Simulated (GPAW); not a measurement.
# Polarising 1T-CrSTe monolayer with a field along the normal

The dipole of the cell at several fields, atoms fixed. What does the strongest field give, and what length does the slope stand for?

Set-up. GPAW 26.7.0, plane waves (400 eV), PAW setups, PBE, 9×9 mesh, a dipole layer in the vacuum; geometry relaxed without an applied field with GPAW. The cell's area is 10.41 Å², and e/ε0 = 180.95 V Å.

The runs, one held back:

| field (V/Å) | dipole (e Å) |
| --- | --- |
| −0.2 | −0.1126 |
| −0.1 | −0.0813 |
| −0.05 | −0.0657 |
| 0.05 | −0.0343 |
| 0.1 | −0.0186 |
| 0.2 | 0.0128 |
| 0.3 | ? |

**Question.** What is the dipole at 0.3 V/Å?

**Working.** A line through the 6 points has the slope α = 0.314 e Å per V/Å and the intercept p₀ = −0.0500 e Å (r.m.s. residual 4.3e−05). At 0.3 V/Å it gives p = −0.0500 + 0.314 × 0.3 = 0.0441 e Å; the run gives 0.0442 e Å, so the response stays linear to 0.1 % of the induced part. Dividing by ε0 and the area: α/(ε0 A) = 0.314 × 180.95 / 10.41 = 5.45 Å, against 3.09 Å between the outer nuclei.

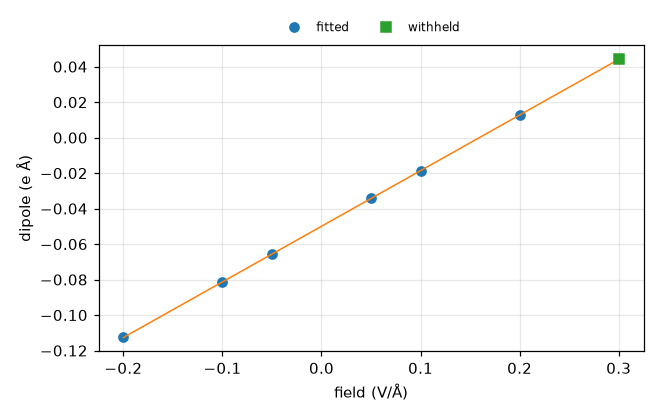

The line and the withheld run.

**Limits.** This is the electronic response alone; ions that move would add to it in polar layers. Spin-polarised runs started from parallel moments; another order may lie lower. Spin-orbit coupling is left out, which matters for the heavier atoms here. Layers with unlike faces were relaxed with their cell in a fully periodic cell without the dipole layer, so their atoms felt a small spurious field.

Measured cost of this study's runs, whether or not they are used above (GPAW, PBE, spin-polarised, CrTeS, 3 atoms, k-mesh 9×9), all on 1 thread of AMD EPYC 9B45 (Zen 5), shared host:

| run | cutoff | runs | wall time |
| --- | --- | --- | --- |
| relaxation | 600 eV | 1 | 3.7 min |
| whole script | 400 eV | 8 | 15 to 44 s each |
